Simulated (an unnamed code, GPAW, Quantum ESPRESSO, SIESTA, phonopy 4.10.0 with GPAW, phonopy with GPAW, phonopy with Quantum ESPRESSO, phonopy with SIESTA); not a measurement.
# ScSi3 (Fm-3m): modes at Γ in several programs, part 2 of 3

Aim: the zone-centre modes of ScSi3 (Fm-3m) from the forces on displaced atoms, in more than one program.

unnamed code; DFT LDA, scalar-relativistic, plane waves, PAW (first level; the others are named where they enter).

So far, highest optical zone-centre mode (no LO-TO term) (cm⁻¹): step 5 (reference phonons by linear response) 209.

The structure was built from a prototype and need not be the compound's stable phase.

### 7. From forces to phonons, GPAW LDA

Level of this step: DFT LDA, scalar-relativistic, plane waves, GPAW PAW setups (phonopy 4.10.0 with GPAW).

Forces over shifts give the constants, symmetry fills in the rest, and the drift of the forces is removed so that the acoustic modes vanish at Γ.

File phonons.py:

```python
import numpy as np
import phonopy

ph = phonopy.load('phonopy_disp.yaml', produce_fc=False, is_nac=False)
f = np.load('forces.npy')
ph.forces = f - f.mean(axis=1, keepdims=True)
ph.produce_force_constants()
ph.symmetrize_force_constants()
ph.run_qpoints([[0, 0, 0]])
print('THz', np.round(ph.qpoints.frequencies[0], 3))
ph.set_irreps([0, 0, 0], degeneracy_tolerance=0.05)
ph.show_irreps()
```

Command:

```bash
> python phonons.py
```

Log:

```text
THz [-0.     0.     0.     0.682  0.682  0.682  4.016  4.016  4.016  6.279
  6.279  6.279]

-------------------------------
  Irreducible representations
-------------------------------
q-point: [0. 0. 0.]
Point group: m-3m
Point group at q-point: m-3m

Original rotation matrices:

     1         2         3         4         5         6
 --------  --------  --------  --------  --------  --------
  1  0  0  -1  0  0   1  1  1  -1 -1 -1   0  1  0   0 -1  0
  0  1  0   0 -1  0   0  0 -1   0  0  1   1  0  0  -1  0  0
  0  0  1   0  0 -1  -1  0  0   1  0  0  -1 -1 -1   1  1  1

     7         8         9        10        11        12
 --------  --------  --------  --------  --------  --------
  0  0 -1   0  0  1   0  0  1   0  0 -1  -1  0  0   1  0  0
  1  1  1  -1 -1 -1  -1 -1 -1   1  1  1   0 -1  0   0  1  0
  0 -1  0   0  1  0   1  0  0  -1  0  0   1  1  1  -1 -1 -1

    13        14        15        16        17        18
 --------  --------  --------  --------  --------  --------
 -1 -1 -1   1  1  1   0 -1  0   0  1  0   0  0  1   0  0 -1
  0  0  1   0  0 -1  -1  0  0   1  0  0   0  1  0   0 -1  0
  0  1  0   0 -1  0   0  0 -1   0  0  1  -1 -1 -1   1  1  1

    19        20        21        22        23        24
 --------  --------  --------  --------  --------  --------
 -1  0  0   1  0  0  -1 -1 -1   1  1  1   0 -1  0   0  1  0
  0  0 -1   0  0  1   1  0  0  -1  0  0   1  1  1  -1 -1 -1
  0 -1  0   0  1  0   0  0  1   0  0 -1  -1  0  0   1  0  0

    25        26        27        28        29        30
 --------  --------  --------  --------  --------  --------
  1  0  0  -1  0  0   1  1  1  -1 -1 -1   0  1  0   0 -1  0
 -1 -1 -1   1  1  1   0 -1  0   0  1  0   0  0  1   0  0 -1
  0  1  0   0 -1  0   0  0 -1   0  0  1   1  0  0  -1  0  0

    31        32        33        34        35        36
 --------  --------  --------  --------  --------  --------
  0  0 -1   0  0  1  -1 -1 -1   1  1  1   0 -1  0   0  1  0
[...]
37        38        39        40        41        42
 --------  --------  --------  --------  --------  --------
[...]
43        44        45        46        47        48
 --------  --------  --------  --------  --------  --------
[...]
Transformation matrix:

-0.500  0.000 -0.500
 0.000  0.500  0.500
 0.500  0.500  0.000

Rotation matrices after transformation matrix:

     E         i        C4        S4       C4^2       sgh
 --------  --------  --------  --------  --------  --------
[...]
C4        S4       C4^2       sgh       C2        sgd
 --------  --------  --------  --------  --------  --------
[...]
C4^2       sgh       C2        sgd       C3        S6
 --------  --------  --------  --------  --------  --------
[...]
C2        sgd       C3        S6        C4        S4
 --------  --------  --------  --------  --------  --------
[...]
C3        S6        C2        sgd       C3        S6
 --------  --------  --------  --------  --------  --------
[...]
C4        S4        C3        S6        C4        S4
 --------  --------  --------  --------  --------  --------
[...]
0  1  0   0 -1  0   0  0  1   0  0 -1   0  0  1   0  0 -1
  1  0  0  -1  0  0   1  0  0  -1  0  0   0 -1  0   0  1  0

    C3        S6        C2        sgd       C3        S6
 --------  --------  --------  --------  --------  --------
  0 -1  0   0  1  0  -1  0  0   1  0  0   0 -1  0   0  1  0
  0  0  1   0  0 -1   0  0  1   0  0 -1   0  0 -1   0  0  1
 -1  0  0   1  0  0   0  1  0   0 -1  0   1  0  0  -1  0  0

    C2        sgd       C3        S6        C4        S4
 --------  --------  --------  --------  --------  --------
 -1  0  0   1  0  0   0  1  0   0 -1  0   1  0  0  -1  0  0
  0  0 -1   0  0  1   0  0 -1   0  0  1   0  0 -1   0  0  1
  0 -1  0   0  1  0  -1  0  0   1  0  0   0  1  0   0 -1  0

Character table:

  1 (  -0.000): T1u
    ( 3,   0.0) ( 3, 180.0) ( 1,   0.0) ( 1, 180.0) ( 1, 180.0) ( 1,   0.0)
    ( 1,   0.0) ( 1, 180.0) ( 1, 180.0) ( 1,   0.0) ( 1, 180.0) ( 1,   0.0)
    ( 1, 180.0) ( 1,   0.0) ( 1, 180.0) ( 1,   0.0) ( 0,   0.0) ( 0,   0.0)
    ( 1, 180.0) ( 1,   0.0) ( 0,   0.0) ( 0,   0.0) ( 1,   0.0) ( 1, 180.0)
    ( 0,   0.0) ( 0,   0.0) ( 1, 180.0) ( 1,   0.0) ( 0,   0.0) ( 0,   0.0)
    ( 1,   0.0) ( 1, 180.0) ( 0,   0.0) ( 0,   0.0) ( 1,   0.0) ( 1, 180.0)
    ( 0,   0.0) ( 0,   0.0) ( 1, 180.0) ( 1,   0.0) ( 0,   0.0) ( 0,   0.0)
    ( 1, 180.0) ( 1,   0.0) ( 0,   0.0) ( 0,   0.0) ( 1,   0.0) ( 1, 180.0)

  4 (   0.682): T1u
    ( 3,   0.0) ( 3, 180.0) ( 1,   0.0) ( 1, 180.0) ( 1, 180.0) ( 1,   0.0)
    ( 1,   0.0) ( 1, 180.0) ( 1, 180.0) ( 1,   0.0) ( 1, 180.0) ( 1,   0.0)
    ( 1, 180.0) ( 1,   0.0) ( 1, 180.0) ( 1,   0.0) ( 0,   0.0) ( 0,   0.0)
    ( 1, 180.0) ( 1,   0.0) ( 0,   0.0) ( 0,   0.0) ( 1,   0.0) ( 1, 180.0)
    ( 0,   0.0) ( 0,   0.0) ( 1, 180.0) ( 1,   0.0) ( 0,   0.0) ( 0,   0.0)
    ( 1,   0.0) ( 1, 180.0) ( 0,   0.0) ( 0,   0.0) ( 1,   0.0) ( 1, 180.0)
    ( 0,   0.0) ( 0,   0.0) ( 1, 180.0) ( 1,   0.0) ( 0,   0.0) ( 0,   0.0)
    ( 1, 180.0) ( 1,   0.0) ( 0,   0.0) ( 0,   0.0) ( 1,   0.0) ( 1, 180.0)

  7 (   4.016): T2g
[...]
10 (   6.279): T1u
    ( 3,   0.0) ( 3, 180.0) ( 1,   0.0) ( 1, 180.0) ( 1, 180.0) ( 1,   0.0)
    ( 1,   0.0) ( 1, 180.0) ( 1, 180.0) ( 1,   0.0) ( 1, 180.0) ( 1,   0.0)
    ( 1, 180.0) ( 1,   0.0) ( 1, 180.0) ( 1,   0.0) ( 0,   0.0) ( 0,   0.0)
    ( 1, 180.0) ( 1,   0.0) ( 0,   0.0) ( 0,   0.0) ( 1,   0.0) ( 1, 180.0)
    ( 0,   0.0) ( 0,   0.0) ( 1, 180.0) ( 1,   0.0) ( 0,   0.0) ( 0,   0.0)
    ( 1,   0.0) ( 1, 180.0) ( 0,   0.0) ( 0,   0.0) ( 1,   0.0) ( 1, 180.0)
    ( 0,   0.0) ( 0,   0.0) ( 1, 180.0) ( 1,   0.0) ( 0,   0.0) ( 0,   0.0)
    ( 1, 180.0) ( 1,   0.0) ( 0,   0.0) ( 0,   0.0) ( 1,   0.0) ( 1, 180.0)
```

Numbers from this step:

* highest optical zone-centre mode (no LO-TO term): 209.4 cm⁻¹
* lowest optical zone-centre mode: 22.74 cm⁻¹

No LO-TO term; unit eigenvectors of the mass-weighted matrix. Modes at Γ, with each element's share of the kinetic energy:

```csv
mode,frequency (cm⁻¹),symmetry,Sc %,Si %
1,0.0,T1u,35,65
2,0.0,T1u,35,65
3,0.0,T1u,35,65
4,22.7,T1u,13,87
5,22.7,T1u,13,87
6,22.7,T1u,13,87
7,134.0,T2g,0,100
8,134.0,T2g,0,100
9,134.0,T2g,0,100
10,209.5,T1u,52,48
11,209.5,T1u,52,48
12,209.5,T1u,52,48
```

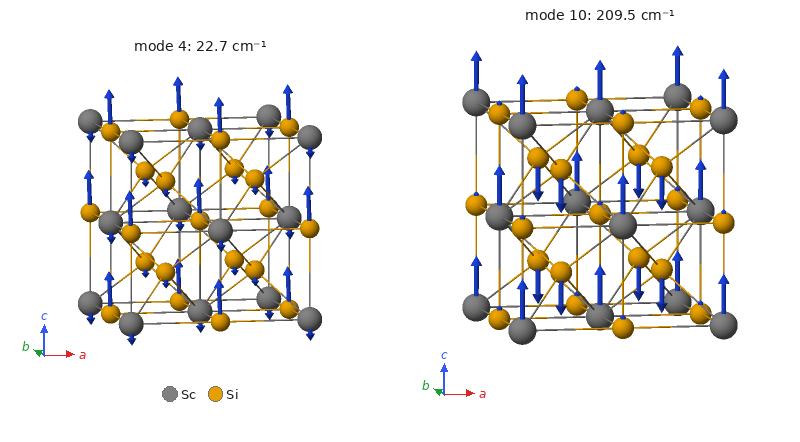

Displacement patterns of modes 4 and 10 at Γ; arrows are exaggerated. Some periodic images of atoms are drawn too.

The highest optical mode goes from 209.2 cm⁻¹ in the first level to 209.4 cm⁻¹ in the same cell.

### 8. Side by side: unnamed-code LDA and GPAW LDA 500

Both runs label their modes, so like is set beside like.

Numbers from this step:

| Quantity | Value |
| --- | --- |
| root-mean-square difference | 16.23 cm⁻¹ |
| largest difference | 28 cm⁻¹ |

Optical modes, paired by symmetry label. Frequencies side by side, by row:

```csv
q (reciprocal lattice),mode,unnamed-code LDA (cm⁻¹),GPAW LDA 500 (cm⁻¹)
0 0 0,1,-5.3,22.7
0 0 0,2,-5.3,22.7
0 0 0,3,-5.3,22.7
0 0 0,7,131.5,134
0 0 0,8,131.5,134
0 0 0,9,131.5,134
0 0 0,10,209.2,209.5
0 0 0,11,209.2,209.5
0 0 0,12,209.2,209.5
```

The largest difference on the solved modes is 28.0 cm⁻¹, 13 % of the first level's highest frequency, on a mode that goes from 5i to 23 cm⁻¹.

### 9. Relaxing the cell, Quantum ESPRESSO LDA

A level has its own equilibrium cell, which is sought here; levels that aren't relaxed below take the first one's cell. Plane waves with GBRV ultrasoft potentials: the basis doesn't move with the atoms and converges with the cutoff.

This step: DFT LDA, plane waves, GBRV ultrasoft pseudopotentials (Quantum ESPRESSO 7.5).

File relax.py:

```python
import os
import numpy as np
from ase.io import read, write
from ase.calculators.espresso import Espresso, EspressoProfile
from ase.constraints import FixSymmetry
from ase.optimize import BFGS
from ase.filters import FrechetCellFilter

def calculator(label):
    return Espresso(profile=EspressoProfile(command='mpirun -n 2 pw.x -nk 2', pseudo_dir=os.path.abspath('pseudo')), directory=label,
                    pseudopotentials={'Sc': 'Sc.upf', 'Si': 'Si.upf'}, kpts=(10, 10, 10),
                    input_data=dict(ecutwfc=40.0, ecutrho=240.0, occupations='smearing', smearing='fd', degauss=0.00735, conv_thr=1e-10,
                                    mixing_beta=0.7, electron_maxstep=200, tprnfor=True, tstress=True))

atoms = read('POSCAR')
atoms.set_constraint(FixSymmetry(atoms, symprec=1e-3))
atoms.calc = calculator('relax')
opt = BFGS(FrechetCellFilter(atoms), trajectory='relax.traj')
if not opt.run(fmax=0.002, steps=80):
    raise RuntimeError('relaxation not converged')
print('cell', atoms.cell.cellpar().round(4), 'volume per atom', round(atoms.get_volume() / len(atoms), 4))
```

File POSCAR:

```
Sc Si
 1.0000000000000000
    -3.1784374994489659   -0.0000000000000000    3.1784374994489659
     0.0000000000000000    3.1784374994489659    3.1784374994489659
    -3.1784374994489659    3.1784374994489659   -0.0000000000000000
 Sc  Si 
   1   3
Direct
  0.0000000000000000  0.0000000000000000 -0.0000000000000000
  0.5000000000000000  0.5000000000000000  0.5000000000000000
  0.7500000000000000  0.7500000000000000  0.7500000000000000
  0.2500000000000000  0.2500000000000000  0.2500000000000000
```

Command:

```bash
> python relax.py
```

Log:

```text
[clock times left out]
Step          Energy          fmax
BFGS:    0    -1675.748415        0.004304
BFGS:    1    -1675.748416        0.003877
BFGS:    2    -1675.748425        0.000280
cell [ 4.4957  4.4957  4.4957 60.     60.     60.    ] volume per atom 16.0625
```

Hardware: 2 MPI ranks of Arm Neoverse V2, shared host.

Little changed from the start: no atom moved by 0.005 Å and no cell edge by 0.1 %.

Its volume is that of the first level within 0.05 %.

### 10. Displaced cells, Quantum ESPRESSO LDA (own cell)

File forces.py:

```python
import os
import numpy as np
from ase.io import read, write
from ase.calculators.espresso import Espresso, EspressoProfile
from glob import glob

def calculator(label):
    return Espresso(profile=EspressoProfile(command='mpirun -n 2 pw.x -nk 2', pseudo_dir=os.path.abspath('pseudo')), directory=label,
                    pseudopotentials={'Sc': 'Sc.upf', 'Si': 'Si.upf'}, kpts=(10, 10, 10),
                    input_data=dict(ecutwfc=40.0, ecutrho=240.0, occupations='smearing', smearing='fd', degauss=0.00735, conv_thr=1e-10,
                                    mixing_beta=0.7, electron_maxstep=200, tprnfor=True, tstress=False))

forces = []
for name in sorted(glob('POSCAR-*')):
    atoms = read(name, format='vasp')
    atoms.calc = calculator(name.replace('POSCAR', 'disp'))
    forces.append(atoms.get_forces())
    print(name, 'energy', round(atoms.get_potential_energy(), 6), 'eV  largest force', round(float(abs(forces[-1]).max()), 5), 'eV/A', flush=True)
np.save('forces.npy', np.array(forces))
```

File POSCAR:

```
Sc Si
 1.0000000000000000
    -3.1789296999999967    0.0000000000000000    3.1789296999999976
     0.0000000000000000    3.1789296999999959    3.1789296999999976
    -3.1789296999999972    3.1789296999999954    0.0000000000000000
 Sc  Si 
   1   3
Direct
  0.0000000000000000  0.0000000000000000  0.0000000000000000
  0.4999999999999999  0.5000000000000000  0.5000000000000000
  0.7499999999999998  0.7500000000000001  0.7500000000000002
  0.2500000000000000  0.2500000000000000  0.2500000000000000
```

File displace.py:

```python
import phonopy
from phonopy.interface.calculator import read_crystal_structure, write_supercells_with_displacements

cell, info = read_crystal_structure('POSCAR', interface_mode='vasp')
ph = phonopy.Phonopy(cell, supercell_matrix=[1, 1, 1], primitive_matrix='P')
ph.generate_displacements(distance=0.02)
write_supercells_with_displacements('vasp', ph.supercell, ph.supercells_with_displacements)
ph.save('phonopy_disp.yaml')
print(len(ph.supercells_with_displacements), 'displaced supercells of', len(ph.supercell), 'atoms')
```

Command:

```bash
> python displace.py
> python forces.py
```

Log:

```text
POSCAR-001 energy -1675.747646 eV  largest force 0.05348 eV/A
POSCAR-002 energy -1675.748428 eV  largest force 0.00365 eV/A
POSCAR-003 energy -1675.748014 eV  largest force 0.02855 eV/A
```

The largest force components lie between 0.0037 and 0.053 eV/Å; forces this small want a tight SCF.

(Continued in part 3 of 3.)

[Host names and launcher messages were left out of these logs when they were recorded.]

[Logs are printed without paths, hosts, clocks, repeated set-up lines and the standing remarks that a program may print on its own settings, such as how far it seeks lower states.]

[Hosts, paths, dates, database ids (printed as entryN), source tags and the programs' standing remarks are cut or masked in the printed files.]
